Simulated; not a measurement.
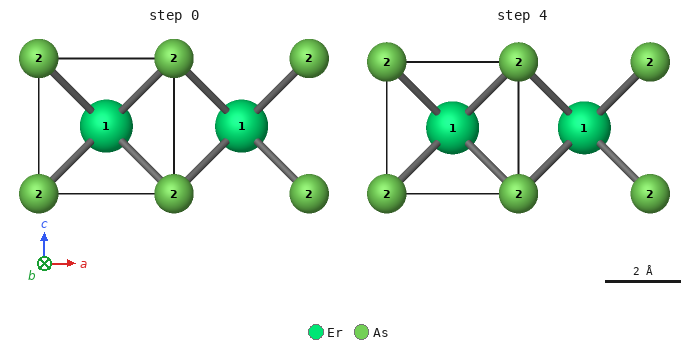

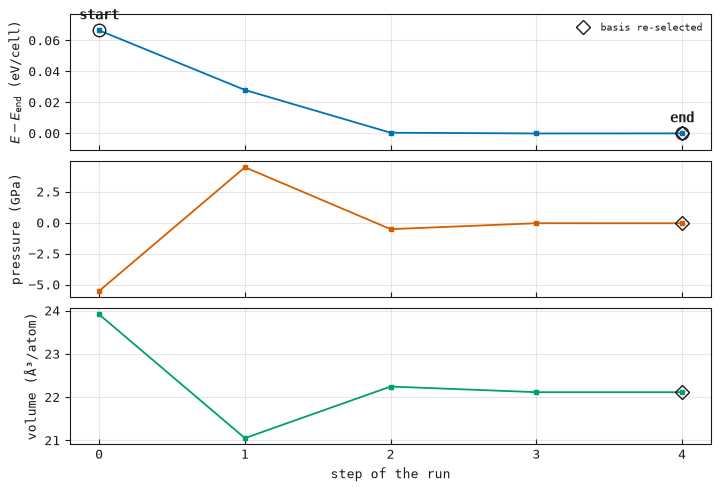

First and last geometry of a relaxation of solid ErAs (a generated structure, set up in Pm-3m) (coarse preliminary run), with the history of the run. A ball-and-stick model of the cell of the calculation, repeated 2 × 1 × 1 with one cell outlined, seen along the b axis.

Theory: DFT PBE, scalar-relativistic, plane waves, PAW; 4f electrons in the core of a trivalent norm-conserving potential. (plane-wave cutoff 770 eV; k-point mesh 6 × 6 × 6; occupations gaussian; smearing width 0.1 eV; no spin polarisation; cell and atoms relaxed; force threshold 0.04 eV/Å; at most 70 steps)

Question: What do the curves and the structures tell?

Answer: It converged. The energy falls by 66.5 meV per cell of the calculation in 3 accepted moves (4 points after the start). All forces vanish by symmetry, so only the cell relaxes. Pressure: −5.50 GPa at the start and −0.04 GPa at the end. The SCF was repeated once at an unchanged geometry on a basis and grid sized afresh for the cell, which shifted the energy by less than 0.05 meV per cell of the calculation at most. No atom moves by more than 0.005 Å relative to the cell. Cell: a = b = c 3.630 → 3.536 Å (−2.6 %). Volume −7.5 %. Near-neighbour distances that change, for instance: Er1–Er1 3.630 → 3.536 Å, Er1–As2 3.143 → 3.063 Å. The space group stays Pm-3m (No. 221). The run took 27 s on 1 thread of Intel(R) Xeon(R) Processor @ 2.50GHz (Skylake/Cascade Lake) (shared host), peak memory 0.37 GiB.
